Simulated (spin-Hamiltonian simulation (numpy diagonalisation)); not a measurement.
# A muon and two ¹⁹F nuclei

Without an applied field, a muon's spin precesses in the fields of nearby nuclear moments. The curve is computed for a muon at rest with two ¹⁹F nuclei on opposite sides, both 1.22 Å away, averaged over a powder.

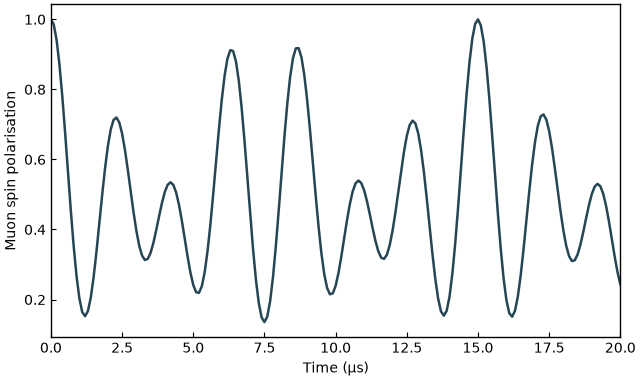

The polarisation first falls to 0.15 at 1.2 µs. The beat pattern contains several frequencies, the strongest near 0.47 and 0.33 MHz. They scale with the dipolar frequency (μ₀/4π) h γ_μ γ_n / r³, 0.196 MHz for the ¹⁹F nuclei, and so with 1/r³: with all distances 1 % longer the oscillation would be about 3 % slower. For this arrangement of nuclei a share of 0.49 doesn't oscillate.
